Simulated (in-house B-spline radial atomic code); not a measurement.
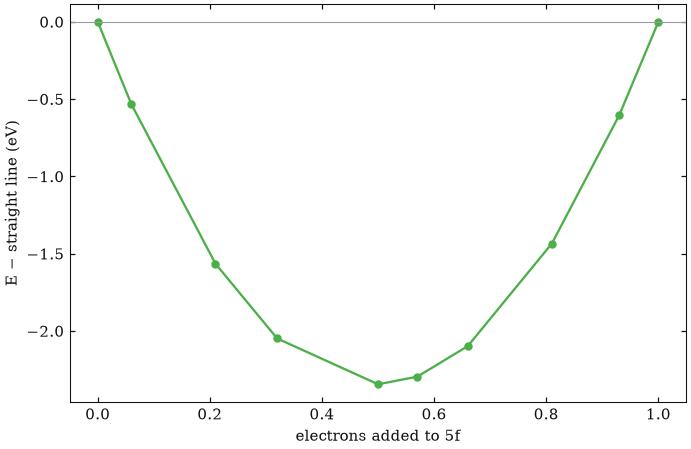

The calculation used an in-house B-spline radial code at this level: scalar-relativistic (spin-free one-electron X2C) TPSS, spin-polarised, spherical fractional occupations, Fermi nucleus, basis-set limit. The occupation of the 5f shell is varied from Rf⁵⁺ ([Rn] 5f13 (high spin)) to Rf⁴⁺ ([Rn] 5f14), with spherical fractional occupations. The plot shows the total energy less the straight line between the end points.

### Describe the curve.

The curve is convex (below the straight line), with the largest deviation among the points computed, −2.35 eV, at 0.5. The end points differ by 65.1 eV, the energy to take the electron out. Convexity is the mark of the delocalisation error, which puts fractional charges too low; for p, d and f shells the spherical spreading of the fraction adds to it.

Time and hardware: 10 timed runs behind this took 0.24 to 0.34 s of wall time each (median 0.24 s), on one thread (processor not recorded).
